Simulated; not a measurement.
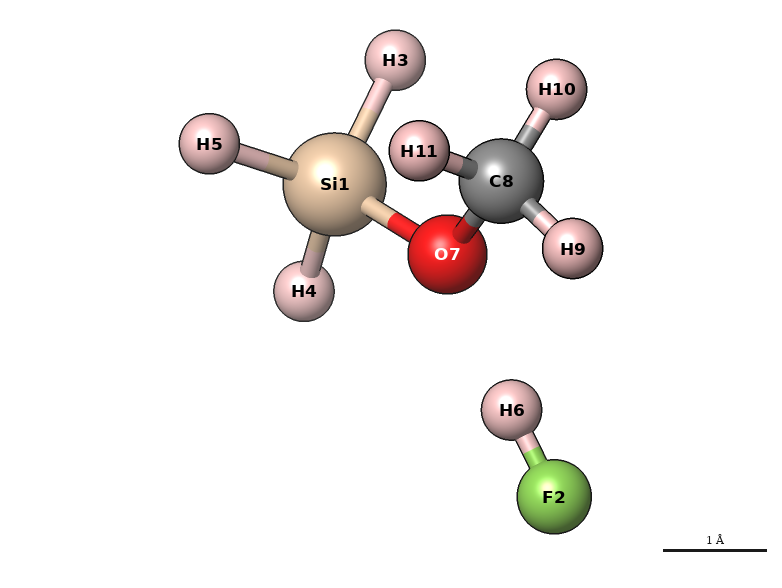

Computed geometry: PBE0-D4/def2-TZVP optimisation.

Find the hydrogen bonds (donors O, N, F, S or Cl) and give their geometry.

| D–H···A | D–H (Å) | H···A (Å) | angle (°) | kind |
| --- | --- | --- | --- | --- |
| F2–H6···O7 | 0.94 | 1.64 | 173 | intermolecular |

Run time: the PBE0-D4/def2-TZVP run behind this (11 atoms in its input) took 49 s on 4 threads (processor not recorded). The program was a development build.
